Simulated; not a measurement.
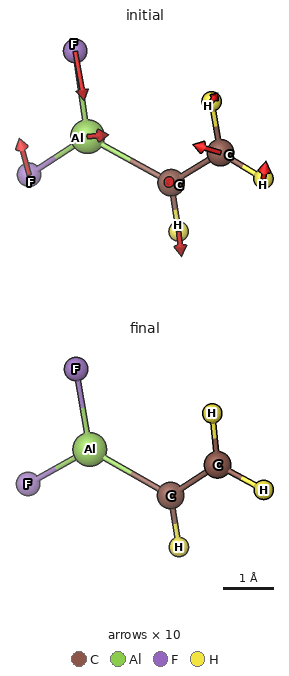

The structure of C2H3AlF2 before (top) and after (bottom) a relaxation, at one scale. The red arrows give the displacements, 10 times their true length.

A ball-and-stick model, seen from a free direction.

The run was meant to prepare an end point of a later path (torsion) calculation, from a guessed geometry; whether the relaxed structure still is that end point isn't judged here.

The calculation used RKS PBE/6-31G.

The input:
```yaml
crystal:
  periodic: [false, false, false]
  atoms:
    - { symbol: C, position_ang: [0.4876, -0.048, 1.3879] }
    - { symbol: C, position_ang: [-0.238, -0.5647, 0.3699] }
    - { symbol: Al, position_ang: [-0.3255, 0.2697, -1.4333] }
    - { symbol: F, position_ang: [-1.1416, -0.5122, -2.7517] }
    - { symbol: F, position_ang: [0.5785, 1.8086, -1.7412] }
    - { symbol: H, position_ang: [0.9777, 0.9454, 1.2376] }
    - { symbol: H, position_ang: [0.4815, -0.4786, 2.3541] }
    - { symbol: H, position_ang: [-0.728, -1.4773, 0.521] }
basis:
  gaussian: { orbitals: "6-31G" }
hamiltonian:
  xc: pbe
relax:
  f_tol: 0.015
  max_steps: 40
```

Command:
```bash
dft run input.yaml --threads 1 --pin off --max-ram 2048MiB --backend cpu --events-out ev --progress --plain --runs-dir out
```

Q: Describe what moved and what it gained.

A: F5 moves most after the best rigid fit: 0.10 Å. By element the largest moves are F 0.10 Å, C 0.07 Å, H 0.06 Å, Al 0.05 Å. Some distances before and after: Al3–F5 1.811 → 1.717 Å, C2–H8 1.047 → 1.098 Å, C2–Al3 1.989 → 1.941 Å, C1–H7 1.058 → 1.098 Å. Bond angles that change, for instance: C2–C1–H6 118.3° → 122.5°, H6–C1–H7 119.1° → 115.4°, F4–Al3–F5 119.2° → 115.5°. Over 8 geometry steps the energy falls by 24.6 kJ/mol. The largest force component goes from 1.8 to 0.011 eV/Å.

Run time: the PBE/6-31G relaxation behind this (8 atoms in its input) took 23 s on one thread of Arm Neoverse V1. The host was shared, and the program was a development build.
